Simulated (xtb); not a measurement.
**GFN2-xTB run of C3H8OSe (SMILES CC[Se](C)=O)**

Aim: the energy change on altering one bond length of C3H8OSe at GFN2-xTB, from 2 runs. 

Program for the calculation: xtb 6.7.1.

10 further runs of the same task are left out: 10 set aside as unsound or not needed.

**1. Starting point**

C3H8OSe: 13 atoms, total charge 0, spin state singlet. SMILES: `CC[Se](C)=O`. The shape comes from GFN2-xTB, which is rough for such elements, and wasn't checked as a minimum. This is one conformer, not always the lowest.

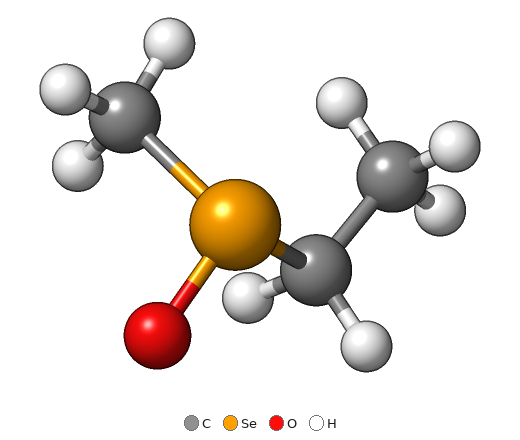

The structure, seen from a chosen angle (carbon grey, selenium orange, oxygen red, hydrogen white).

**2. Energy and forces at GFN2-xTB**

in.coord

```
$coord angs
    -0.9324000     0.8160600     1.2425500  C
    -0.2360200     1.0887300    -0.0744200  C
     1.4441400     0.0592200    -0.3343100  Se
     0.5855500    -1.6922400    -0.6146200  C
     1.9067900     0.4813900    -1.8079000  O
    -1.7852000     1.4832200     1.3547900  H
    -0.2552400     0.9854000     2.0769100  H
    -1.2941500    -0.2082100     1.2940600  H
     0.0777600     2.1335000    -0.1517700  H
    -0.8607200     0.8535300    -0.9405500  H
     1.3753200    -2.3917300    -0.8823300  H
    -0.1061500    -1.5852600    -1.4483700  H
     0.0803100    -2.0235900     0.2859700  H
$end
```

Command:

```console
$ xtb in.coord --grad --json --gfn 2 | tee run.log
```

The program printed:

```text
* xtb version 6.7.1
   ID    Z sym.   atoms
    1    6 C      1, 2, 4
    2   34 Se     3
    3    8 O      5
    4    1 H      6-13

           -------------------------------------------------
          |                Calculation Setup                |
           -------------------------------------------------

          program call               : xtb in.coord --grad --json --gfn 2
          coordinate file            : in.coord
          omp threads                :                     1

           -------------------------------------------------
          |                 G F N 2 - x T B                 |
           -------------------------------------------------

      * Hamiltonian:
        H0-scaling (s, p, d)           1.850000    2.230000    2.230000
        zeta-weighting                 0.500000
      * Dispersion:
        s8                             2.700000
        a1                             0.520000
        a2                             5.000000
        s9                             5.000000
      * Repulsion:
        kExp                           1.500000    1.000000
        rExp                           1.000000
      * Coulomb:
        alpha                          2.000000
        third order                    shell-resolved
        anisotropic                    true
        a3                             3.000000
        a5                             4.000000
        cn-shift                       1.200000
        cn-exp                         4.000000
        max-rad                        5.000000

          ...................................................
          :                      SETUP                      :
          :.................................................:
          :  # basis functions                  34          :
          :  # atomic orbitals                  33          :
          :  # shells                           19          :
          :  # electrons                        32          :
          :  max. iterations                   250          :
          :  Hamiltonian                  GFN2-xTB          :
          :  restarted?                      false          :
          :  GBSA solvation                  false          :
          :  PC potential                    false          :
          :  electronic temp.          300.0000000     K    :
          :  accuracy                    1.0000000          :
          :  -> integral cutoff          0.2500000E+02      :
          :  -> integral neglect         0.1000000E-07      :
          :  -> SCF convergence          0.1000000E-05 Eh   :
          :  -> wf. convergence          0.1000000E-03 e    :
          :  Broyden damping             0.4000000          :
          :  net charge                          0          :
          :  unpaired electrons                  0          :
          ...................................................

 iter      E             dE          RMSdq      gap      omega  full diag
   1    -17.8213578 -0.178214E+02  0.492E+00    5.58       0.0  T
   2    -17.8686043 -0.472464E-01  0.448E+00    4.88       1.0  T
   3    -17.8731830 -0.457872E-02  0.252E+00    4.90       1.0  T
   4    -17.8743084 -0.112538E-02  0.636E-01    4.79       1.0  T
   5    -17.8744764 -0.168003E-03  0.302E-01    4.88       1.0  T
   6    -17.8745929 -0.116521E-03  0.122E-01    4.86       1.0  T
   7    -17.8745990 -0.606079E-05  0.912E-02    4.85       1.0  T
   8    -17.8746029 -0.399319E-05  0.391E-02    4.86       1.0  T
   9    -17.8746036 -0.634075E-06  0.704E-03    4.86       3.9  T
  10    -17.8746036 -0.177946E-07  0.176E-03    4.86      15.8  T
  11    -17.8746036 -0.338596E-08  0.763E-04    4.86      36.4  T
  12    -17.8746036 -0.557790E-09  0.421E-04    4.86      65.9  T

   *** convergence criteria satisfied after 12 iterations ***

         #    Occupation            Energy/Eh            Energy/eV
      -------------------------------------------------------------
         1        2.0000           -0.7626261             -20.7521
       ...           ...                  ...                  ...
        10        2.0000           -0.4993432             -13.5878
        11        2.0000           -0.4915565             -13.3759
        12        2.0000           -0.4739848             -12.8978
        13        2.0000           -0.4661492             -12.6846
        14        2.0000           -0.4604047             -12.5282
        15        2.0000           -0.4109559             -11.1827
        16        2.0000           -0.3928940             -10.6912 (HOMO)
        17                         -0.2143473              -5.8327 (LUMO)
        18                         -0.1547564              -4.2111
        19                         -0.0496150              -1.3501
        20                          0.0674027               1.8341
        21                          0.0703362               1.9139
       ...                                ...                  ...
        33                          0.8783569              23.9013
      -------------------------------------------------------------
                  HL-Gap            0.1785466 Eh            4.8585 eV
             Fermi-level           -0.3036207 Eh           -8.2619 eV

 SCC (total)                   0 d,  0 h,  0 min,  0.009 sec
 SCC setup                      ...        0 min,  0.000 sec (  1.469%)
 Dispersion                     ...        0 min,  0.000 sec (  0.828%)
 classical contributions        ...        0 min,  0.000 sec (  0.299%)
 integral evaluation            ...        0 min,  0.001 sec ( 13.812%)
 iterations                     ...        0 min,  0.005 sec ( 54.135%)
 molecular gradient             ...        0 min,  0.002 sec ( 27.967%)
 printout                       ...        0 min,  0.000 sec (  1.332%)

         :::::::::::::::::::::::::::::::::::::::::::::::::::::
         ::                     SUMMARY                     ::
         :::::::::::::::::::::::::::::::::::::::::::::::::::::
         :: total energy             -17.705902794192 Eh    ::
         :: gradient norm              0.000397145023 Eh/a0 ::
         :: HOMO-LUMO gap              4.858501040782 eV    ::
         ::.................................................::
         :: SCC energy               -17.874590789762 Eh    ::
         :: -> isotropic ES            0.037614481824 Eh    ::
         :: -> anisotropic ES          0.004791061878 Eh    ::
         :: -> anisotropic XC          0.006726682998 Eh    ::
         :: -> dispersion             -0.007721051106 Eh    ::
         :: repulsion energy           0.168687995570 Eh    ::
         :: add. restraining           0.000000000000 Eh    ::
         :: total charge               0.000000000000 e     ::
         :::::::::::::::::::::::::::::::::::::::::::::::::::::

           -------------------------------------------------
          |                Property Printout                |
           -------------------------------------------------

    * Orbital Energies and Occupations

         #    Occupation            Energy/Eh            Energy/eV
      -------------------------------------------------------------
         1        2.0000           -0.7626261             -20.7521
       ...           ...                  ...                  ...
         4        2.0000           -0.6093027             -16.5800
         5        2.0000           -0.5893079             -16.0359
         6        2.0000           -0.5342544             -14.5378
         7        2.0000           -0.5257686             -14.3069
         8        2.0000           -0.5142275             -13.9928
         9        2.0000           -0.5084133             -13.8346
        10        2.0000           -0.4993432             -13.5878
        11        2.0000           -0.4915565             -13.3759
        12        2.0000           -0.4739848             -12.8978
        13        2.0000           -0.4661492             -12.6846
        14        2.0000           -0.4604047             -12.5282
        15        2.0000           -0.4109559             -11.1827
        16        2.0000           -0.3928940             -10.6912 (HOMO)
        17                         -0.2143473              -5.8327 (LUMO)
        18                         -0.1547564              -4.2111
        19                         -0.0496150              -1.3501
        20                          0.0674027               1.8341
        21                          0.0703362               1.9139
        22                          0.1127213               3.0673
        23                          0.1379238               3.7531
        24                          0.1492286               4.0607
        25                          0.1541957               4.1959
        26                          0.1723780               4.6906
        27                          0.1875559               5.1037
       ...                                ...                  ...
        33                          0.8783569              23.9013
      -------------------------------------------------------------
                  HL-Gap            0.1785466 Eh            4.8585 eV
             Fermi-level           -0.3036207 Eh           -8.2619 eV

     #   Z          covCN         q      C6AA      α(0)
     1   6 C        3.769    -0.103    22.510     6.762
     2   6 C        3.786    -0.047    21.439     6.595
     3  34 Se       2.801     0.139   231.146    26.492
     4   6 C        3.739    -0.100    22.485     6.766
     5   8 O        0.855    -0.397    21.632     6.236
     6   1 H        0.925     0.051     2.310     2.377
     7   1 H        0.925     0.050     2.319     2.381
     8   1 H        0.925     0.045     2.386     2.416
     9   1 H        0.924     0.069     2.099     2.266
    10   1 H        0.924     0.069     2.095     2.264
    11   1 H        0.925     0.079     1.991     2.207
    12   1 H        0.925     0.083     1.949     2.183
    13   1 H        0.925     0.064     2.155     2.296

 Mol. C6AA /au·bohr⁶  :       2072.651893
 Mol. C8AA /au·bohr⁸  :      70066.223863
 Mol. α(0) /au        :         71.238743

Wiberg/Mayer (AO) data.
largest (>0.10) Wiberg bond orders for each atom

 ---------------------------------------------------------------------------
     #   Z sym  total        # sym  WBO       # sym  WBO       # sym  WBO
 ---------------------------------------------------------------------------
     1   6 C    3.994 --     2 C    1.025     8 H    0.984     7 H    0.984
                             6 H    0.978
     2   6 C    3.989 --     1 C    1.025     3 Se   0.971     9 H    0.948
                            10 H    0.946
     3  34 Se   4.078 --     5 O    1.923     4 C    1.011     2 C    0.971
     4   6 C    3.990 --     3 Se   1.011    13 H    0.969    11 H    0.955
                            12 H    0.952
     5   8 O    2.111 --     3 Se   1.923
     6   1 H    0.997 --     1 C    0.978
     7   1 H    0.997 --     1 C    0.984
     8   1 H    0.998 --     1 C    0.984
     9   1 H    0.995 --     2 C    0.948
    10   1 H    0.995 --     2 C    0.946
    11   1 H    0.994 --     4 C    0.955
    12   1 H    0.993 --     4 C    0.952
    13   1 H    0.996 --     4 C    0.969
 ---------------------------------------------------------------------------

Topologies differ in total number of bonds
Writing topology from bond orders to xtbtopo.mol

molecular dipole:
                 x           y           z       tot (Debye)
 q only:       -1.170      -0.526       1.120
   full:       -1.474      -0.640       1.330       5.303
molecular quadrupole (traceless):
                xx          xy          yy          xz          yz          zz
 q only:       -3.269      -3.179       6.289       6.468       3.070      -3.020
  q+dip:       -4.516      -3.951       8.053       8.888       3.713      -3.537
   full:       -4.233      -4.094       8.543       8.521       3.983      -4.310

           -------------------------------------------------
          | TOTAL ENERGY              -17.705902794192 Eh   |
          | GRADIENT NORM               0.000397145023 Eh/α |
          | HOMO-LUMO GAP               4.858501040782 eV   |
           -------------------------------------------------

------------------------------------------------------------------------
------------------------------------------------------------------------
 total:
 * wall-time:     0 d,  0 h,  0 min,  0.024 sec
 *  cpu-time:     0 d,  0 h,  0 min,  0.024 sec
 * ratio c/w:     1.000 speedup
 SCF:
 * wall-time:     0 d,  0 h,  0 min,  0.009 sec
 *  cpu-time:     0 d,  0 h,  0 min,  0.009 sec
 * ratio c/w:     1.000 speedup
```

Standard error:

```text
normal termination of xtb
```

It took 0.073 s on 1 thread of Intel Xeon Platinum 8375C at 2.90GHz (Ice Lake), shared host.

[end of part 1 of 2]
